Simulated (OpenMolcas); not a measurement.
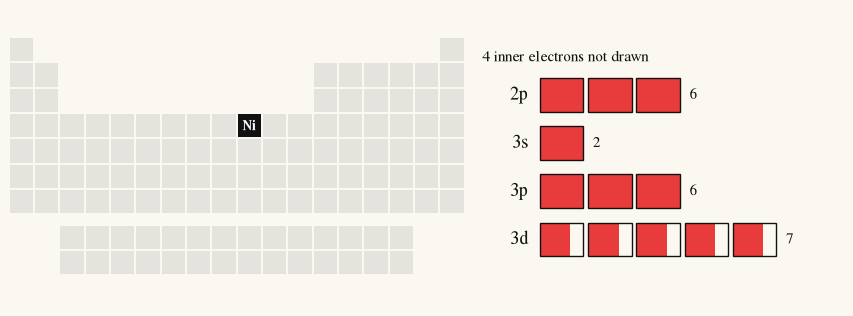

Left, the place of nickel in the periodic table; right, the outer shells of the leading configuration of the lowest level: a box for each of the 2l + 1 orbitals, shaded by the share of the shell that is filled, with the electron count at the right.

Multiconfigurational calculation: Ni³⁺ complex (part 1 of 2)

- system: Ni³⁺ with 6 ligands (NH3; octahedron, 1.93 Å), with no charges around it.
- method: state-averaged CASSCF, active space 7 electrons in the shell 3d, basis ANO-RCC-VTZP on the metal and ANO-RCC-VDZP on the ligands, DKH2 scalar Hamiltonian, spin-orbit coupling by RASSI with atomic mean-field integrals (OpenMolcas)

**Input**
```
&GATEWAY
Coord
25

Ni 0.0 0.0 0.0
N 1.930000 0.000000 0.000000
H 2.312099 0.945728 0.000000
H 2.312099 -0.472864 0.819024
H 2.312099 -0.472864 -0.819024
N 0.000000 1.930000 0.000000
H 0.000000 2.312099 0.945728
H 0.819024 2.312099 -0.472864
H -0.819024 2.312099 -0.472864
N -1.930000 0.000000 0.000000
H -2.312099 -0.945728 0.000000
H -2.312099 0.472864 -0.819024
H -2.312099 0.472864 0.819024
N 0.000000 -1.930000 0.000000
H 0.000000 -2.312099 -0.945728
H -0.819024 -2.312099 0.472864
H 0.819024 -2.312099 0.472864
N 0.000000 0.000000 1.930000
H 0.945728 0.000000 2.312099
H -0.472864 0.819024 2.312099
H -0.472864 -0.819024 2.312099
N 0.000000 0.000000 -1.930000
H -0.945728 0.000000 -2.312099
H 0.472864 -0.819024 -2.312099
H 0.472864 0.819024 -2.312099
Basis=Ni.ANO-RCC-VTZP,H.ANO-RCC-VDZP,N.ANO-RCC-VDZP
Group=XYZ
NoMove
AngMom=0.0 0.0 0.0
AMFI
RICD
&SEWARD
&RASSCF
FileOrb=start.orb
Symmetry=1
Spin=4
nActEl=7 0 0
Inactive=18 21
Ras2=5 0
CIRoot=10 10 1
SDav=10
CIMx=300
Iter=150 100
PrWF=0.3
OrbListing=Nothing
MaxOrb=0
LevShft=1.0
>>> COPY $Project.JobIph JOB001
&RASSCF
FileOrb=start.orb
Symmetry=1
Spin=2
nActEl=7 0 0
Inactive=18 21
Ras2=5 0
CIRoot=40 40 1
SDav=40
CIMx=300
Iter=150 100
PrWF=0.3
OrbListing=Nothing
MaxOrb=0
LevShft=1.0
>>> COPY $Project.JobIph JOB002
&RASSI
NrOfJobIphs=2 10 40
1 2 3 4 5 6 7 8 9 10
1 2 3 4 5 6 7 8 9 10 11 12 13 14 15 16 17 18 19 20 21 22 23 24 25 26 27
28 29 30 31 32 33 34 35 36 37 38 39 40
IphNames
JOB001
JOB002
EJob
SpinOrbit
DIPRint=1.0
SOCoupling=1000.0
Subsets=2
Property=9
'ANGMOM' 1 'ANGMOM' 2 'ANGMOM' 3 'MLTPL  1' 1 'MLTPL  1' 2 'MLTPL  1' 3
'AMFI' 1 'AMFI' 2 'AMFI' 3
SOProperty=3
'ANGMOM' 1 'ANGMOM' 2 'ANGMOM' 3
```

The file start.orb holds starting orbitals from an earlier step. A driver script formed the levels outside the program, from RASSI's spin-orbit matrix and the active-space energies, averaged over the components of each term or state.

Run as:
```bash
OMP_NUM_THREADS=1 MOLCAS_MEM=2457 MOLCAS_PROJECT=a pymolcas a.inp > a.log  # once for each step of the input, in one work folder
```

**Log (extracts)**
```
--- SEWARD ---
Basis set label: NI.ANO-RCC...6S5P3D2F1G.

      Electronic valence basis set:
      ------------------
      Associated Effective Charge  28.000000 au
      Associated Actual Charge     28.000000 au
      Nuclear Model: Point charge

      Shell  nPrim  nBasis  Cartesian Spherical Contaminant
         s      21       6        X
         p      15       5        X
         d      10       3                 X
         f       6       2                 X
         g       4       1                 X
                  Relativistic Douglas-Kroll-Hess integrals:
                    - DKH order of Hamiltonian: 2
                    - DKH order of Properties : 0
                  Atomic mean-field integrals
--- RASSCF ---
Wave function specifications:
      -----------------------------

      Number of closed shell electrons          78
      Number of electrons in active shells       7
      Max number of holes in RAS1 space          0
      Max nr of electrons in RAS3 space          0
      Number of inactive orbitals               39
      Number of active orbitals                  5
      Number of secondary orbitals             189
      Spin quantum number                      1.5
      State symmetry                             1
Orbital specifications:
      -----------------------

      Symmetry species                           1   2
                                                ag  au
      Frozen orbitals                            0   0
      Inactive orbitals                         18  21
      Active orbitals                            5   0
      RAS1 orbitals                              0   0
      RAS2 orbitals                              5   0
      RAS3 orbitals                              0   0
      Secondary orbitals                        94  95
      Deleted orbitals                           0   0
      Number of basis functions                117 116
      Number of CSFs                            10
      Number of root(s) required                10
      Iter CI   SX   CI       RASSCF       Energy    max ROT     max BLB   max BLB  Level Ln srch  Step   QN
          iter iter root      energy       change     param      element    value   shift minimum  type update
 Nr of preliminary CI iterations:   1
      Total energies have been shifted. Add                -1000.00 au
        1   1   15    0  -855.01054617    0.00E+00   1.07E-01*  21  27 1  4.82E-01*  1.52   0.00    SX    NO
        2   1   16    0  -855.37057649   -3.60E-01* -9.09E-02    5  33 2  1.69E-01*  1.09   0.00    SX    NO
        3   1   15    0  -855.43369438   -6.31E-02*  5.97E-02   17  23 1 -3.78E-02*  1.03   0.00    SX    NO
        4   1   15    0  -855.44563967   -1.19E-02* -2.75E-02    4  32 2  2.48E-02*  0.96   0.00    SX    NO
        5   1   14    0  -855.44900897   -3.37E-03* -2.31E-02   17  23 1 -1.25E-02*  0.95   1.91    LS   YES
        6   1   14    0  -855.44998260   -9.74E-04*  2.40E-02    6  34 2 -2.74E-02*  0.94   1.08    QN   YES
        7   1   13    0  -855.45081826   -8.36E-04* -2.28E-03   22  28 1 -4.61E-03*  0.91   0.99    QN   YES
        8   1   12    0  -855.45091220   -9.39E-05* -1.28E-03   13  57 1  1.52E-03*  0.91   1.56    LS   YES
        9   1   12    0  -855.45092581   -1.36E-05*  6.80E-04   13  45 1  8.96E-04*  0.91   0.99    QN   YES
       10   1   11    0  -855.45093057   -4.75E-06*  3.51E-04   13  24 1  3.76E-04*  0.91   1.52    LS   YES
       11   1   10    0  -855.45093118   -6.17E-07* -6.07E-05    1  32 2  3.01E-04*  0.91   0.99    QN   YES
       12   1    9    0  -855.45093153   -3.50E-07* -3.44E-05   13  24 1  1.09E-04*  0.91   1.57    LS   YES
       13   1    9    0  -855.45093158   -5.21E-08* -1.84E-05    3  34 2 -1.38E-04*  0.91   1.00    QN   YES
       14   1    8    0  -855.45093161   -2.85E-08* -2.04E-05   13  68 1  2.74E-05   0.91   1.62    QN   YES
       15   1    7    0  -855.45093162   -1.11E-08*  6.94E-06    3  34 2  2.26E-05   0.91   1.22    QN   YES
       16   1    6    0  -855.45093163   -1.24E-09   5.72E-06    3  34 2  9.97E-06   0.91   1.58    QN   YES
      Convergence after 16 iterations
       17   1    6    0  -855.45093163   -3.68E-10   5.72E-06   13  24 1 -1.89E-06   0.91   1.58    QN   YES
      Natural orbitals and occupation numbers for root  1
      sym 1:   1.986594   1.986594   1.000000   1.013406   1.013406
      Natural orbitals and occupation numbers for root  2
      sym 1:   1.986594   1.013406   1.000000   1.986594   1.013406
      Natural orbitals and occupation numbers for root  3
      sym 1:   1.000000   1.000710   1.000710   1.999290   1.999290
::    RASSCF root number  1 Total energy:  -1855.53820399
::    RASSCF root number  2 Total energy:  -1855.53820399
::    RASSCF root number  3 Total energy:  -1855.53805101
::    RASSCF root number  4 Total energy:  -1855.45899279
::    RASSCF root number  5 Total energy:  -1855.45899279
::    RASSCF root number  6 Total energy:  -1855.45877074
::    RASSCF root number  7 Total energy:  -1855.38482290
::    RASSCF root number  8 Total energy:  -1855.38482290
::    RASSCF root number  9 Total energy:  -1855.38435246
::    RASSCF root number 10 Total energy:  -1855.36410267
--- RASSCF ---
Wave function specifications:
      -----------------------------

      Number of closed shell electrons          78
      Number of electrons in active shells       7
      Max number of holes in RAS1 space          0
      Max nr of electrons in RAS3 space          0
      Number of inactive orbitals               39
      Number of active orbitals                  5
      Number of secondary orbitals             189
      Spin quantum number                      0.5
      State symmetry                             1
Orbital specifications:
      -----------------------

      Symmetry species                           1   2
                                                ag  au
      Frozen orbitals                            0   0
      Inactive orbitals                         18  21
      Active orbitals                            5   0
      RAS1 orbitals                              0   0
      RAS2 orbitals                              5   0
      RAS3 orbitals                              0   0
      Secondary orbitals                        94  95
      Deleted orbitals                           0   0
      Number of basis functions                117 116
      Number of CSFs                            40
      Number of root(s) required                40
      Iter CI   SX   CI       RASSCF       Energy    max ROT     max BLB   max BLB  Level Ln srch  Step   QN
          iter iter root      energy       change     param      element    value   shift minimum  type update
 Nr of preliminary CI iterations:   1
      Total energies have been shifted. Add                -1000.00 au
        1   1   12    0  -855.32663524    0.00E+00  -1.90E-02   19  25 1 -1.30E-02*  0.90   0.00    SX    NO
        2   1   13    0  -855.32809189   -1.46E-03*  1.33E-02   18  21 1 -8.06E-03*  0.89   0.00    SX    NO
        3   1   12    0  -855.32862207   -5.30E-04* -7.59E-03   18  21 1 -4.61E-03*  0.88   0.00    SX    NO
        4   1   12    0  -855.32882923   -2.07E-04* -5.36E-03   18  21 1 -3.27E-03*  0.88   0.00    SX    NO
        5   1   11    0  -855.32891235   -8.31E-05* -7.85E-03   18  21 1 -1.93E-03*  0.88   2.50    LS   YES
        6   1   12    0  -855.32896412   -5.18E-05* -1.37E-03    6  45 1 -2.07E-03*  0.87   1.12    QN   YES
        7   1   11    0  -855.32896925   -5.13E-06*  1.41E-04   21  27 1  1.04E-03*  0.87   0.71    QN   YES
        8   1    9    0  -855.32897070   -1.45E-06* -1.09E-04   13  24 1 -1.19E-04*  0.87   1.08    QN   YES
        9   1    8    0  -855.32897078   -7.75E-08* -1.63E-04   13  24 1 -6.56E-05   0.87   2.50    LS   YES
       10   1    8    0  -855.32897078    1.41E-09  -5.85E-05   21  27 1 -1.24E-04*  0.87   0.49    LS   YES
       11   1    8    0  -855.32897080   -1.77E-08* -1.23E-05   21  27 1 -8.00E-05   0.87   1.32    QN   YES
       12   1    7    0  -855.32897080   -7.43E-09  -3.74E-06   21  27 1 -1.25E-05   0.87   1.39    QN   YES
      Convergence after 12 iterations
       13   1    7    0  -855.32897081   -8.09E-10  -3.74E-06   13  30 1 -5.71E-06   0.87   1.39    QN   YES
      Natural orbitals and occupation numbers for root  1
      sym 1:   1.976159   1.979993   0.049253   1.002066   1.992529
      Natural orbitals and occupation numbers for root  2
      sym 1:   1.989629   1.985794   0.049253   1.002066   1.973258
      Natural orbitals and occupation numbers for root  3
      sym 1:   1.616922   1.963929   1.391066   0.631541   1.396542
::    RASSCF root number  1 Total energy:  -1855.52215036
::    RASSCF root number  2 Total energy:  -1855.52215036
::    RASSCF root number  3 Total energy:  -1855.45394916
::    RASSCF root number  4 Total energy:  -1855.45394916
::    RASSCF root number  5 Total energy:  -1855.45393695
::    RASSCF root number  6 Total energy:  -1855.45114662
::    RASSCF root number  7 Total energy:  -1855.45114662
::    RASSCF root number  8 Total energy:  -1855.45102170
::    RASSCF root number  9 Total energy:  -1855.42413224
::    RASSCF root number 10 Total energy:  -1855.42404587
::    RASSCF root number 11 Total energy:  -1855.42404587
::    RASSCF root number 12 Total energy:  -1855.38025108
::    RASSCF root number 13 Total energy:  -1855.38019192
::    RASSCF root number 14 Total energy:  -1855.38019192
::    RASSCF root number 15 Total energy:  -1855.36754723
::    RASSCF root number 16 Total energy:  -1855.34939260
::    RASSCF root number 17 Total energy:  -1855.34937886
::    RASSCF root number 18 Total energy:  -1855.34937886
::    RASSCF root number 19 Total energy:  -1855.33514434
::    RASSCF root number 20 Total energy:  -1855.33514434
::    RASSCF root number 21 Total energy:  -1855.32079515
::    RASSCF root number 22 Total energy:  -1855.32079515
::    RASSCF root number 23 Total energy:  -1855.32052510
::    RASSCF root number 24 Total energy:  -1855.31001304
::    RASSCF root number 25 Total energy:  -1855.31001304
::    RASSCF root number 26 Total energy:  -1855.30954570
::    RASSCF root number 27 Total energy:  -1855.29956378
::    RASSCF root number 28 Total energy:  -1855.29915934
::    RASSCF root number 29 Total energy:  -1855.29915934
::    RASSCF root number 30 Total energy:  -1855.26448084
```

(Continued in part 2.) Outcome of the run: converged.

Timing: the OpenMolcas run behind this (25 atoms in its input) took 80 s on one thread of Arm Neoverse V1. The host was shared with other jobs.
